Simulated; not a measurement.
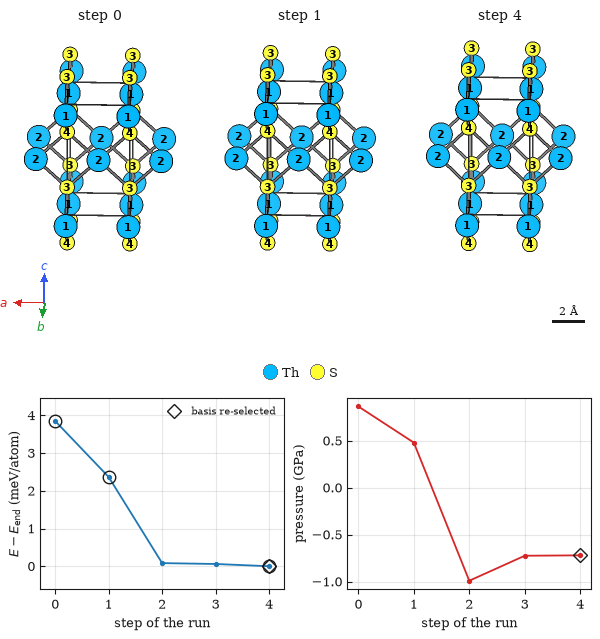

Frames of a relaxation of crystalline ThS (built on the PtS type), marked on the history of the run. A ball-and-stick model of the cell of the calculation, seen from a free direction.

Case: volume × 0.960.

Method: DFT LDA, scalar-relativistic, plane waves, PAW. (plane-wave cutoff 420 eV; k-point mesh 8 × 8 × 6; occupations gaussian; smearing width 0.05 eV; no spin polarisation; cell relaxed at fixed volume; force threshold 0.01 eV/Å; at most 40 steps)

Describe the path.

The energy falls by 3.9 meV per atom in 3 accepted moves (4 points after the start). All forces vanish by symmetry, so only the cell relaxes. Pressure: 0.86 GPa at the start and −0.72 GPa at the end. At 1 point the geometry stayed and the basis and grid were re-selected for the new cell (energy shift of 0.1 meV per atom at most each time). No atom moves by more than 0.005 Å relative to the cell. The drawn cell changes at constant volume: a = b 3.955 → 3.868 Å (−2.2 %), c 7.453 → 7.793 Å (+4.6 %). Near-neighbour distances that change, for instance: Th1–S3 2.717 → 2.745 Å. Bond angles that change, for instance: S3–Th1–S4 86.6° → 90.4°, S3–Th1–S3 93.4° → 89.6°, Th1–S3–Th1 93.4° → 89.6°. The space group stays P4_2/mmc (No. 131). From step 0 to 1: energy −1.5 meV per atom. From step 1 to 4: energy −2.4 meV per atom.

The LDA fixed-volume relaxation behind this (4 atoms in its input) took 29 s on 4 threads of Arm Neoverse N1, with a peak memory of 0.49 GiB. Command: `dft run input.yaml --threads 4 --pin off --max-ram 4096MiB --backend cpu --events-out ev --progress --plain --runs-dir out`. The host was shared, and the program was a development build.
